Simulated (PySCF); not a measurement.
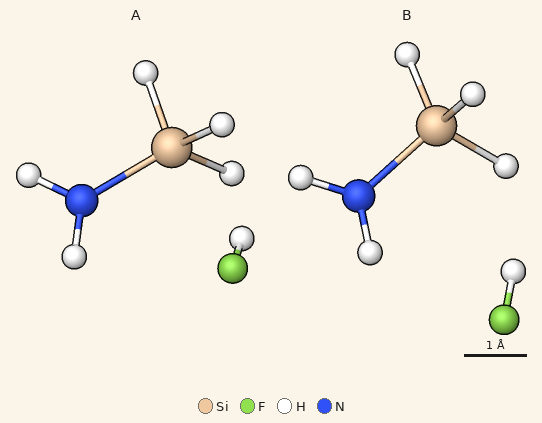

Two geometries of SiNH$_{6}$F (started from a transition state, displaced along its imaginary mode), drawn at one scale. One is the start of a relaxation, the other its converged end. A ball-and-stick model, seen at a tilt.

Level of theory: RKS PBE0-D4/def2-TZVP, density fitting (PySCF). 

Which one is relaxed?

Answer. Structure B is the relaxed one. The atom that moves furthest after the best rigid fit is the F atom (0.85 Å). By element the largest moves are F 0.85 Å, H 0.60 Å, Si 0.37 Å, N 0.19 Å. Some distances before and after: F–Si 2.213 → 3.341 Å, H–Si 1.911 → 2.702 Å, F–H 0.820 → 0.929 Å, H–Si 1.537 → 1.501 Å. Among the angles between lasting bonds that change: H–Si–H 94.6° → 108.5°, N–Si–H 120.2° → 107.6°, Si–N–H 128.0° → 120.0°. The energy falls by 31.0 kcal/mol in 32 geometry steps.

Run time: a run of the PBE0-D4/def2-TZVP calculation behind this (9 atoms in its input) took 2.9 min of wall time on 4 threads of Arm Neoverse V2. The host was shared, so the time is rough.
